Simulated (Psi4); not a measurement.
**HF/STO-3G run of C4H9Cl (1-chlorobutane)**

Aim: the energy change on altering one bond length of C4H9Cl (1-chlorobutane) at HF/STO-3G, from 2 runs. 

Program for the calculation: Psi4 1.11.

**1. The system as given**

C4H9Cl has 14 atoms, charge 0, and is taken as a singlet. SMILES: `CCCCCl`. The coordinates come from a PBE0-D4/def2-TZVP relaxation. This is one conformer, not always the lowest.

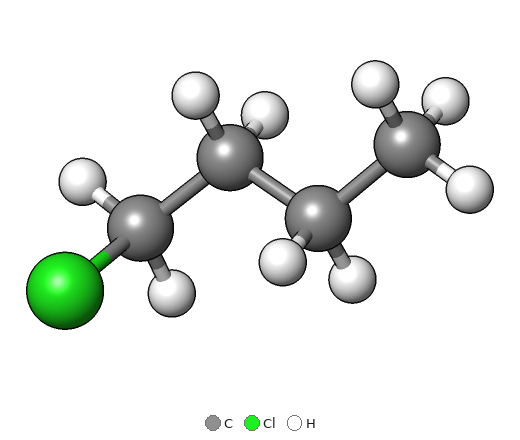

Viewed from a chosen angle; carbon grey, chlorine green, hydrogen white.

**2. The energy at HF/STO-3G**

File calc.inp:

```
memory 1600 mb

molecule {
  0 1
  C     -1.524400     0.759500     0.972100
  C     -0.619100     0.408500    -0.195200
  C      0.553200    -0.463500     0.220100
  C      1.473800    -0.851500    -0.912800
  Cl     2.323200     0.561500    -1.610000
  H     -1.939800    -0.138700     1.438100
  H     -0.976300     1.307300     1.743600
  H     -2.360800     1.385100     0.653500
  H     -0.238300     1.323100    -0.658700
  H     -1.195700    -0.111200    -0.969500
  H      1.135500     0.036600     1.001100
  H      0.177600    -1.396000     0.661200
  H      0.925600    -1.313600    -1.734800
  H      2.252500    -1.536300    -0.579900
  symmetry c1
  no_reorient
  no_com
}

set {
  puream        true
  e_convergence 1e-09
  d_convergence 1e-08
  scf_type      pk
}

result, w = energy('scf/STO-3G', return_wfn=True)
oeprop(w, 'WIBERG_LOWDIN_INDICES', 'MAYER_INDICES', 'MULLIKEN_CHARGES', title='SCF')
```

Command:

```console
$ psi4 calc.inp calc.out -n 1
```

calc.out:

```text
[...]
  Running in c1 symmetry.
[...]
  Nuclear repulsion =  225.422265171395651
[...]
  Multiplicity = 1
[...]
  Nalpha       = 25
  Nbeta        = 25
[...]
    Number of basis functions: 38
[...]
   @RHF iter   1:  -609.41846537801428   -3.86514e+00   6.26316e-03 DIIS/ADIIS
[...]
   @RHF iter   9:  -609.46446950385837   -3.52429e-12   7.93267e-09 DIIS
[...]
    Orbital Energies [Eh]
    ---------------------
    Doubly Occupied:
       1A   -103.669679     2A    -11.122060     3A    -11.068773
       4A    -11.053327     5A    -11.042078     6A    -10.354997
       7A     -7.799061     8A     -7.793613     9A     -7.793565
      10A     -1.092234    11A     -1.016796    12A     -0.927390
      13A     -0.826233    14A     -0.766253    15A     -0.627973
      16A     -0.603380    17A     -0.577179    18A     -0.544408
      19A     -0.512188    20A     -0.470074    21A     -0.460669
      22A     -0.447254    23A     -0.435189    24A     -0.371744
      25A     -0.370371
[...]
  @RHF Final Energy:  -609.46446950385837
   => Energetics <=
    Nuclear Repulsion Energy =            225.4222651713956509
    One-Electron Energy =               -1286.2804927508200308
    Two-Electron Energy =                 451.3937580755660974
    Total Energy =                       -609.4644695038583677
[...]
 Multipole Moments:
 ------------------------------------------------------------------------------------
     Multipole            Electronic (a.u.)      Nuclear  (a.u.)        Total (a.u.)
 ------------------------------------------------------------------------------------
 L = 1.  Multiply by 2.5417464519 to convert [e a0] to [Debye]
 Dipole X            :        -69.6437013           69.1180558           -0.5256454
 Dipole Y            :        -16.2175612           15.5331708           -0.6843904
 Dipole Z            :         48.2609666          -47.8293462            0.4316204
 Magnitude           :                                                    0.9648780
[...]
  Mulliken Charges: (a.u.)
   Center  Symbol    Alpha    Beta     Spin     Total
       1     C     3.08632  3.08632  0.00000 -0.17264
       2     C     3.04765  3.04765  0.00000 -0.09531
       3     C     3.04678  3.04678  0.00000 -0.09357
       4     C     3.02978  3.02978  0.00000 -0.05956
       5    CL     8.59517  8.59517  0.00000 -0.19034
       6     H     0.47229  0.47229  0.00000  0.05542
       7     H     0.47095  0.47095  0.00000  0.05810
       8     H     0.46952  0.46952  0.00000  0.06096
       9     H     0.46657  0.46657  0.00000  0.06686
      10     H     0.47356  0.47356  0.00000  0.05289
      11     H     0.46588  0.46588  0.00000  0.06823
[...]
```

Wall time 2.9 s (1 thread of Intel Xeon Platinum 8375C at 2.90GHz (Ice Lake), shared host); peak memory 0.18 GiB.

**3. The distorted shape at the same level**

File c4h9cl.py:

```python
import psi4

psi4.set_memory('1600 MB')
psi4.set_num_threads(1)
psi4.core.set_output_file('psi4.out', False)

m = psi4.geometry("""
C
C 1 1.518341
C 2 1.518929 1 112.5003
C 3 1.510467 2 114.38025 1 179.34056
Cl 4 1.79001 3 112.24541 2 65.49201
H 1 1.422 2 111.35415 3 -59.69839
H 1 1.093486 6 107.52628 2 -121.87811
H 1 1.091992 7 107.62386 6 115.76375
H 2 1.093771 1 109.88104 8 58.3006
H 2 1.096401 9 106.27113 3 -117.47746
H 3 1.09505 4 109.15638 5 -58.31224
H 3 1.097816 11 106.45642 4 115.12496
H 4 1.090754 3 111.57618 11 -177.41267
H 4 1.089104 13 108.86357 3 123.59614
symmetry c1
""")

options = {'basis': 'STO-3G', 'puream': True, 'e_convergence': 1e-09, 'd_convergence': 1e-08, 'scf_type': 'pk'}
psi4.set_options(options)

e_tot, wfn = psi4.energy('scf', return_wfn=True)
psi4.oeprop(wfn, 'MAYER_INDICES', 'MULLIKEN_CHARGES', 'QUADRUPOLE')
print(f'scf energy: {e_tot:.10f} Eh')
```

Command:

```console
$ python c4h9cl.py
```

psi4.out, shortened:

```text
[...]
  Running in c1 symmetry.
[...]
  Nuclear repulsion =  224.315990925756608
[...]
  Multiplicity = 1
[...]
  Nalpha       = 25
  Nbeta        = 25
[...]
    Number of basis functions: 38
[...]
   @RHF iter   1:  -609.35790982529818   -3.98338e+00   6.33210e-03 ADIIS/DIIS
[...]
   @RHF iter  10:  -609.40494361346396    2.27374e-13   1.42602e-09 DIIS
[...]
  @RHF Final Energy:  -609.40494361346396
   => Energetics <=
    Nuclear Repulsion Energy =            224.3159909257566085
    One-Electron Energy =               -1284.1264031207911103
    Two-Electron Energy =                 450.4054685815706875
    Total Energy =                       -609.4049436134639564
[...]
 Multipole Moments:
 ------------------------------------------------------------------------------------
     Multipole            Electronic (a.u.)      Nuclear  (a.u.)        Total (a.u.)
 ------------------------------------------------------------------------------------
 L = 1.  Multiply by 2.5417464519 to convert [e a0] to [Debye]
 Dipole X            :         -5.8981423            6.6157109            0.7175686
 Dipole Y            :         -0.6255131            0.3400290           -0.2854840
 Dipole Z            :         11.0296893          -11.4771315           -0.4474422
 Magnitude           :                                                    0.8925303
 L = 2.  Multiply by 1.3450342976 to convert [e a0^2] to [Debye ang]
 Quadrupole XX       :       -142.6504779          114.3915215          -28.2589563
 Quadrupole XY       :         -3.0163741            2.5533633           -0.4630108
[...]
  Mulliken Charges: (a.u.)
   Center  Symbol    Alpha    Beta     Spin     Total
       1     C     3.05769  3.05769  0.00000 -0.11537
       2     C     3.05056  3.05056  0.00000 -0.10112
       3     C     3.04634  3.04634  0.00000 -0.09269
       4     C     3.02986  3.02986  0.00000 -0.05972
       5    CL     8.59536  8.59536  0.00000 -0.19073
       6     H     0.49913  0.49913  0.00000  0.00175
       7     H     0.47217  0.47217  0.00000  0.05567
       8     H     0.47076  0.47076  0.00000  0.05848
       9     H     0.46553  0.46553  0.00000  0.06894
      10     H     0.47235  0.47235  0.00000  0.05531
      11     H     0.46587  0.46587  0.00000  0.06826
[...]
```

On the terminal:

```text
scf energy: -609.4049436135 Eh
```

Run time: 2.2 s. Hardware: 1 thread of Intel Xeon Platinum 8375C at 2.90GHz (Ice Lake), shared host; peak memory 0.18 GiB.

**4. Summary of results**

Level: HF/STO-3G.

| quantity | value |
| --- | --- |
| first shape: total energy | -609.46447 Eh |
| first shape: dipole moment | 2.45 D |
| first shape: HOMO energy | -10.08 eV |
| first shape: LUMO energy | 10.20 eV |
| first shape: HOMO–LUMO gap | 20.28 eV |
| distorted shape: total energy | -609.40494 Eh |
| distorted shape: dipole moment | 2.27 D |
| distorted shape: HOMO energy | -10.07 eV |
| distorted shape: LUMO energy | 10.19 eV |
| distorted shape: HOMO–LUMO gap | 20.26 eV |
| energy change with the C1–H6 bond stretched from 1.094 to 1.422 Å | 1.620 eV |

What this shows: With the C1–H6 bond stretched from 1.094 to 1.422 Å the energy rises by 1.62 eV (37 kcal/mol). The first shape isn't relaxed at this level, so the change isn't measured from a minimum. The minimal basis adds a large error of its own. Mulliken charges (first shape) run from -0.19 on Cl5 to +0.09 on H14; they depend strongly on the basis.
